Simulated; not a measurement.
# Cu(CO)(NH2) (CH₂CuNO): an energy map over two coordinates

A grid of calculations on Cu(CO)(NH2) (CH₂CuNO), to see where the energy is lowest and how it rises around there.

Method: RHF/def2-TZVP; program: unnamed code.

## 1. Where the work starts

6 atoms, charge 0, spin multiplicity 1.

Atoms are counted from 1 here; the program's logs count them from 0.

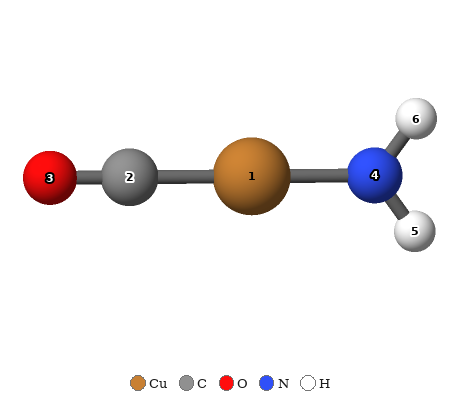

The starting geometry (copper orange, carbon grey, oxygen red, nitrogen blue, hydrogen white); atoms are numbered from 1 in the order of the file.

Geometry (Å):

```
Cu    0.0027    0.0025    0.3080
C     0.0071    0.0039    2.0821
O     0.0081    0.0034    3.2380
N    -0.0020    0.0002   -1.4789
H     0.5577   -0.6150   -2.0749
H    -0.5737    0.6050   -2.0743
```

This geometry comes from a loose relaxation at PBE in a small basis, which is not shown.

## 2. The minimum at this level

File input.yaml:

```yaml
crystal:
  periodic: [false, false, false]
  atoms:
    - { symbol: Cu, position_ang: [0.002731, 0.002528, 0.308003] }
    - { symbol: C, position_ang: [0.007072, 0.003936, 2.082123] }
    - { symbol: O, position_ang: [0.008133, 0.003377, 3.238047] }
    - { symbol: "N", position_ang: [-0.001991, 0.000229, -1.478907] }
    - { symbol: H, position_ang: [0.557731, -0.615024, -2.074937] }
    - { symbol: H, position_ang: [-0.573687, 0.604954, -2.074319] }
basis:
  gaussian: { orbitals: def2-TZVP }
hamiltonian:
  xc: hf
output:
  forces: true
relax:
  f_tol: 0.003
  max_steps: 120
```

Run with:

```
$ dft run input.yaml --threads 1 --pin off --max-ram 2560MiB --backend cpu --events-out ev --progress --plain --runs-dir out
```

What it wrote (excerpt; [...] marks lines left out):

```text
Warning: RAYON_NUM_THREADS=1 ignored (pool sized by the plan → 1); use --threads N
[...]
Functional definition: HF
[...]
1259 factors; integrals over basis functions are off by at most 5.2e-4 eV
[...]
mean field -49179.82367124 eV, -1807.3251846362 hartree, gradient 2.0e-5 eV, S^2 0.000000; 0 other end points of the search recorded, 0 dependent functions left out
[...]
reference -49179.82367124 eV, -1807.3251846362 hartree; 26, 26 occupied and 124, 124 virtual orbitals, 1259 factors
relax step   1: F+E_penalty+E_count = -49179.82367124 eV  Δ(F+E_penalty+E_count) = +0.000e0 eV  max|allowed force component| = 9.280e0 eV/Å  Δτ_max = 0.0000 Å  (53 SCF iters, accepted)
[...]
relax step   3: F+E_penalty+E_count = -49180.29065857 eV  Δ(F+E_penalty+E_count) = -1.039e-1 eV  max|allowed force component| = 3.636e-1 eV/Å  Δτ_max = 0.0712 Å  (48 SCF iters, accepted)
[...]
relax step   5: F+E_penalty+E_count = -49180.31628373 eV  Δ(F+E_penalty+E_count) = -2.590e-3 eV  max|allowed force component| = 9.017e-2 eV/Å  Δτ_max = 0.0327 Å  (49 SCF iters, accepted)
[...]
relax step   7: F+E_penalty+E_count = -49180.32548304 eV  Δ(F+E_penalty+E_count) = -8.249e-3 eV  max|allowed force component| = 2.186e-2 eV/Å  Δτ_max = 0.0968 Å  (47 SCF iters, accepted)
[...]
relax step   9: F+E_penalty+E_count = -49180.32583197 eV  Δ(F+E_penalty+E_count) = +1.455e-5 eV  max|allowed force component| = 8.669e-2 eV/Å  Δτ_max = 0.0019 Å  (49 SCF iters, rejected (line search))
[...]
relax step  10: F+E_penalty+E_count = -49180.32585305 eV  Δ(F+E_penalty+E_count) = -6.528e-6 eV  max|allowed force component| = 1.822e-3 eV/Å  Δτ_max = 0.0009 Å  (49 SCF iters, accepted)
1259 factors; integrals over basis functions are off by at most 4.7e-4 eV
mean field -49180.32585305 eV, -1807.3436394774 hartree, gradient 2.5e-5 eV, S^2 0.000000; 1 other end points of the search recorded, 0 dependent functions left out
[...]
reference -49180.32585305 eV, -1807.3436394774 hartree; 26, 26 occupied and 124, 124 virtual orbitals, 1259 factors
Total energy: -49180.32585305 eV, -1807.3436394774 hartree
Atom 0 at     0.029730     0.027268     0.255793 Å, force     0.000411     0.000380     0.000855 eV/Å
Atom 1 at     0.003747     0.000752     2.257982 Å, force    -0.000510    -0.000467    -0.001822 eV/Å
Atom 2 at    -0.014313    -0.017321     3.354492 Å, force     0.000064     0.000057     0.001190 eV/Å
Atom 3 at     0.132988     0.125281    -1.607640 Å, force     0.001450     0.001330    -0.000785 eV/Å
Atom 4 at     0.469288    -0.656027    -2.131017 Å, force     0.000200    -0.001627     0.000280 eV/Å
Atom 5 at    -0.621451     0.520046    -2.129602 Å, force    -0.001616     0.000326     0.000281 eV/Å
Dipole moment:    -0.151729    -0.141934     1.005945 e Å
```

Run time: 72 s. Hardware: 1 thread of Intel Xeon Platinum 8259CL at 2.50GHz (Skylake/Cascade Lake), shared host; peak memory 0.34 GiB.

Along the way:

```tsv
step	energy from step 1 (eV)	largest force component (eV/Å)
1	0.0000	9.2797
2	-0.3631	0.9920
3	-0.4670	0.3636
4	-0.4900	0.1235
5	-0.4926	0.0902
6	-0.4936	0.3231
7	-0.5018	0.0219
8	-0.5022	0.0209
9	-0.5022	0.0867
10	-0.5022	0.0018
```

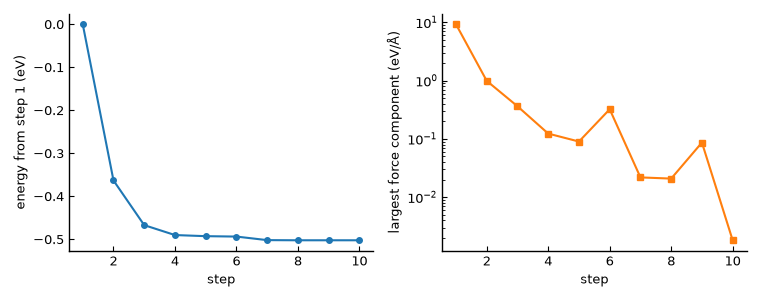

Energy and force, step by step.

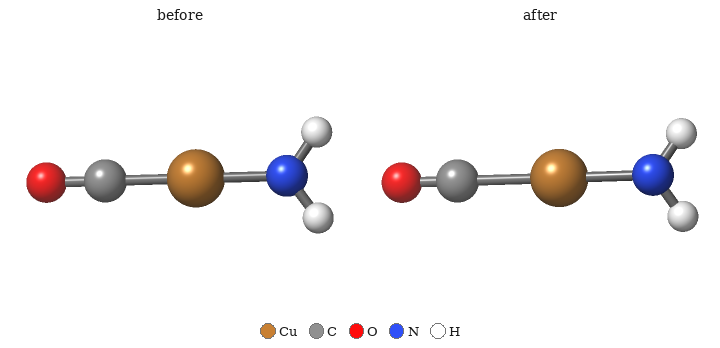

The geometry before (left) and after (right).

Close pairs (by a distance rule), those that changed most:

```tsv
bond	before (Å)	after (Å)	change (Å)
Cu1–C2	1.774	2.003	+0.228
Cu1–N4	1.787	1.869	+0.082
C2–O3	1.156	1.097	-0.059
N4–H5	1.023	0.999	-0.025
N4–H6	1.023	0.999	-0.025
```

## 3. Setting up the map

First coordinate, umbrella angle at N4 (between each of its bonds and their common axis; 90 is planar): 9 values from 65.8 to 114.2 °. Second coordinate, change of the bonds N4–Cu1, N4–H5, N4–H6, all alike: 9 values from −0.142 to 0.219 Å.

Nothing else is relaxed (all other coordinates rigid). Energies count from the relaxed molecule at the same level. Points are written as (first, second).

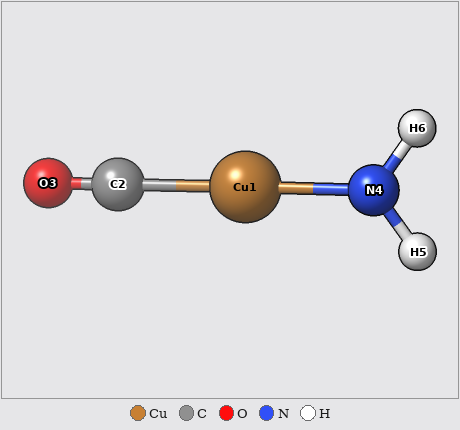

The geometry at (96.0°, 0.174 Å).

Below, 3 of the grid's runs; all are launched alike.

## 4. Grid point (102.1°, −0.006 Å)

File input.yaml:

```yaml
crystal:
  periodic: [false, false, false]
  atoms:
    - { symbol: Cu, position_ang: [0.032251, 0.029613, 0.250036] }
    - { symbol: C, position_ang: [0.008627, 0.005285, 2.252282] }
    - { symbol: O, position_ang: [-0.008141, -0.01159, 3.348832] }
    - { symbol: "N", position_ang: [0.132988, 0.125281, -1.60764] }
    - { symbol: H, position_ang: [0.468569, -0.650502, -2.128274] }
    - { symbol: H, position_ang: [-0.615993, 0.51891, -2.126868] }
basis:
  gaussian: { orbitals: def2-TZVP }
hamiltonian:
  xc: hf
output:
  forces: true
```

Run with:

```
$ dft run input.yaml --threads 1 --pin off --max-ram 2560MiB --backend cpu --events-out ev --progress --plain --runs-dir out
```

What it wrote (excerpt; [...] marks lines left out):

```text
Warning: RAYON_NUM_THREADS=1 ignored (pool sized by the plan → 1); use --threads N
[...]
[... 1 set-up line as earlier in the session ...]
[...]
1174 factors; integrals over basis functions are off by at most 9.5e-4 eV
[...]
mean field -49180.32377064 eV, -1807.3435629504 hartree, gradient 2.8e-5 eV, S^2 0.000000; 0 other end points of the search recorded, 0 dependent functions left out
[...]
reference -49180.32377064 eV, -1807.3435629504 hartree; 26, 26 occupied and 124, 124 virtual orbitals, 1174 factors
Total energy: -49180.32377064 eV, -1807.3435629504 hartree
Atom 0 at     0.032251     0.029613     0.250036 Å, force    -0.000406    -0.000494     0.097590 eV/Å
Atom 1 at     0.008627     0.005285     2.252282 Å, force    -0.001242    -0.001144    -0.006422 eV/Å
Atom 2 at    -0.008141    -0.011590     3.348832 Å, force     0.000246     0.000224     0.003450 eV/Å
Atom 3 at     0.132988     0.125281    -1.607640 Å, force     0.110647     0.102371     0.205268 eV/Å
Atom 4 at     0.468569    -0.650502    -2.128274 Å, force     0.111910    -0.230038    -0.150160 eV/Å
Atom 5 at    -0.615993     0.518910    -2.126868 Å, force    -0.221154     0.129082    -0.149727 eV/Å
Dipole moment:    -0.149768    -0.140108     0.999597 e Å
```

Run time: 5 s. Hardware: 1 thread of Intel Xeon Platinum 8259CL at 2.50GHz (Skylake/Cascade Lake), shared host; peak memory 0.29 GiB.

That is 0.20 kJ/mol from the zero.

## 5. The run at (96.0°, 0.174 Å)

File input.yaml:

```yaml
crystal:
  periodic: [false, false, false]
  atoms:
    - { symbol: Cu, position_ang: [0.181875, 0.168159, 0.434189] }
    - { symbol: C, position_ang: [0.31439, 0.288649, 2.428696] }
    - { symbol: O, position_ang: [0.383155, 0.351106, 3.521563] }
    - { symbol: "N", position_ang: [0.132988, 0.125281, -1.60764] }
    - { symbol: H, position_ang: [0.628769, -0.720982, -2.250552] }
    - { symbol: H, position_ang: [-0.674376, 0.684114, -2.248862] }
basis:
  gaussian: { orbitals: def2-TZVP }
hamiltonian:
  xc: hf
output:
  forces: true
```

Run with:

```
$ dft run input.yaml --threads 1 --pin off --max-ram 2560MiB --backend cpu --events-out ev --progress --plain --runs-dir out
```

What it wrote (excerpt; [...] marks lines left out):

```text
Warning: RAYON_NUM_THREADS=1 ignored (pool sized by the plan → 1); use --threads N
[...]
[... 1 set-up line as earlier in the session ...]
[...]
1178 factors; integrals over basis functions are off by at most 9.5e-4 eV
[...]
mean field -49179.02357604 eV, -1807.2957816802 hartree, gradient 2.8e-5 eV, S^2 0.000000; 0 other end points of the search recorded, 0 dependent functions left out
[...]
reference -49179.02357604 eV, -1807.2957816802 hartree; 26, 26 occupied and 124, 124 virtual orbitals, 1178 factors
Total energy: -49179.02357604 eV, -1807.2957816802 hartree
Atom 0 at     0.181875     0.168159     0.434189 Å, force    -0.100669    -0.090990    -1.969390 eV/Å
Atom 1 at     0.314390     0.288649     2.428696 Å, force    -0.001389    -0.001438     0.128683 eV/Å
Atom 2 at     0.383155     0.351106     3.521563 Å, force     0.000002     0.000085    -0.070441 eV/Å
Atom 3 at     0.132988     0.125281    -1.607640 Å, force    -0.941924    -0.869773    -3.165408 eV/Å
Atom 4 at     0.628769    -0.720982    -2.250552 Å, force    -2.471234     3.708455     2.542157 eV/Å
Atom 5 at    -0.674376     0.684114    -2.248862 Å, force     3.515213    -2.746338     2.534400 eV/Å
Dipole moment:    -0.004998    -0.006084     1.200484 e Å
```

It took 4.8 s on 1 thread of Intel Xeon Platinum 8259CL at 2.50GHz (Skylake/Cascade Lake), shared host; peak memory 0.28 GiB.

Energy on the map's scale: 126 kJ/mol.

## 6. Grid point (90.0°, 0.219 Å)

File input.yaml:

```yaml
crystal:
  periodic: [false, false, false]
  atoms:
    - { symbol: Cu, position_ang: [0.342609, 0.317198, 0.46079] }
    - { symbol: C, position_ang: [0.627247, 0.57881, 2.425651] }
    - { symbol: O, position_ang: [0.779388, 0.718611, 3.502821] }
    - { symbol: "N", position_ang: [0.132988, 0.125281, -1.60764] }
    - { symbol: H, position_ang: [0.743587, -0.672061, -2.296321] }
    - { symbol: H, position_ang: [-0.617015, 0.794988, -2.294556] }
basis:
  gaussian: { orbitals: def2-TZVP }
hamiltonian:
  xc: hf
output:
  forces: true
```

Run with:

```
$ dft run input.yaml --threads 1 --pin off --max-ram 2560MiB --backend cpu --events-out ev --progress --plain --runs-dir out
```

What it wrote (excerpt; [...] marks lines left out):

```text
Warning: RAYON_NUM_THREADS=1 ignored (pool sized by the plan → 1); use --threads N
[...]
[... 1 set-up line as earlier in the session ...]
[...]
1180 factors; integrals over basis functions are off by at most 9.0e-4 eV
[...]
mean field -49178.40821641 eV, -1807.2731676308 hartree, gradient 2.8e-5 eV, S^2 0.000000; 0 other end points of the search recorded, 0 dependent functions left out
[...]
reference -49178.40821641 eV, -1807.2731676308 hartree; 26, 26 occupied and 124, 124 virtual orbitals, 1180 factors
Total energy: -49178.40821641 eV, -1807.2731676308 hartree
Atom 0 at     0.342609     0.317198     0.460790 Å, force    -0.193586    -0.176836    -2.241433 eV/Å
Atom 1 at     0.627247     0.578810     2.425651 Å, force    -0.012981    -0.012258     0.182487 eV/Å
Atom 2 at     0.779388     0.718611     3.502821 Å, force     0.000916     0.000964    -0.095515 eV/Å
Atom 3 at     0.132988     0.125281    -1.607640 Å, force    -0.360276    -0.329906    -3.525988 eV/Å
Atom 4 at     0.743587    -0.672061    -2.296321 Å, force    -3.059920     3.863433     2.844560 eV/Å
Atom 5 at    -0.617015     0.794988    -2.294556 Å, force     3.625847    -3.345397     2.835889 eV/Å
Dipole moment:     0.137666     0.126174     1.245876 e Å
```

It took 5 s on 1 thread of Intel Xeon Platinum 8259CL at 2.50GHz (Skylake/Cascade Lake), shared host; peak memory 0.28 GiB.

That is 185 kJ/mol from the zero.

## 7. The map

81 points were computed. Energies in kJ/mol, from the relaxed molecule at the same level:

| change of the bonds N4–Cu1, N4–H5, N4–H6, all alike (Å) ↓, umbrella angle at N4 (between each of its bonds and their common axis; 90 is planar) (°) → | 65.8 | 71.9 | 77.9 | 84.0 | 90.0 | 96.0 | 102.1 | 108.1 | 114.2 |
| --- | --- | --- | --- | --- | --- | --- | --- | --- | --- |
| 0.219 | 156 | 163 | 173 | 182 | 185 | 181 | 172 | 162 | 155 |
| 0.174 | 107 | 111 | 119 | 126 | 129 | 126 | 118 | 110 | 106 |
| 0.129 | 65 | 66 | 71 | 77 | 79 | 77 | 71 | 65 | 64 |
| 0.084 | 33 | 30 | 33 | 37 | 39 | 37 | 33 | 29 | 32 |
| 0.039 | 14 | 8 | 8 | 11 | 12 | 10 | 8 | 7 | 13 |
| −0.006 | 13 | 3 | 1 | 1 | 2 | 1 | 0 | 3 | 12 |
| −0.052 | 36 | 23 | 17 | 16 | 15 | 15 | 16 | 22 | 35 |
| −0.097 | 90 | 72 | 64 | 60 | 59 | 60 | 63 | 72 | 89 |
| −0.142 | 184 | 162 | 151 | 145 | 143 | 145 | 150 | 162 | 183 |

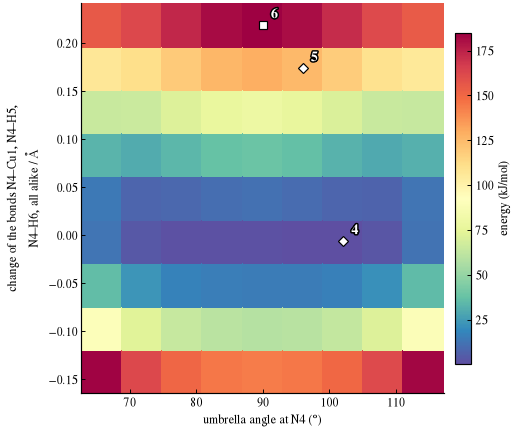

The map; numbers mark the steps of this session that print a point's run. Drawn: one coloured cell a grid point.

On the same grid, largest force on an atom (eV/Å):

```csv
"change of the bonds N4–Cu1, N4–H5, N4–H6, all alike (Å) ↓, umbrella angle at N4 (between each of its bonds and their common axis; 90 is planar) (°) →",65.8,71.9,77.9,84.0,90.0,96.0,102.1,108.1,114.2
0.219,6.0,5.3,5.5,5.6,5.7,5.6,5.5,5.3,6.1
0.174,5.6,4.8,5.0,5.1,5.2,5.1,5.0,4.8,5.6
0.129,4.9,4.0,4.2,4.4,4.4,4.4,4.2,4.0,4.9
0.084,3.8,3.1,3.2,3.3,3.4,3.3,3.2,3.1,3.9
0.039,2.3,1.8,1.7,1.8,1.9,1.8,1.7,1.8,2.4
−0.006,1.1,0.6,0.3,0.4,0.5,0.4,0.3,0.6,1.1
−0.052,3.6,3.3,3.0,2.8,2.8,2.9,3.0,3.3,3.7
−0.097,7.1,6.8,6.5,6.4,6.3,6.4,6.5,6.8,7.1
−0.142,11.7,11.4,11.1,11.0,10.9,11.0,11.1,11.4,11.7
```

## 8. Outcome

| quantity | value |
| --- | --- |
| lowest point | (102.1°, −0.006 Å), 0.20 kJ/mol |
| highest computed point | (90.0°, 0.219 Å), 185 kJ/mol above the lowest |
| largest force on an atom (eV/Å) | 0.3 at (77.9°, −0.006 Å) to 11.7 at (114.2°, −0.142 Å); 0.3 at the lowest point |
| time for the whole task | 8.3 min on 1 thread, shared host |

The lowest computed point is at (102.1°, −0.006 Å), 0.20 kJ/mol from the relaxed molecule at the same level. The grid is coarse, so the lowest point of the scanned range may lie between grid points; coordinates that were held can hide deeper minima. The highest computed point, (90.0°, 0.219 Å), lies 185 kJ/mol above the lowest. Round the minimum the valley is somewhat tilted: raising the first coordinate shifts the best value of the second coordinate upwards (coupling k₁₂/√(k₁₁k₂₂) about −0.3).
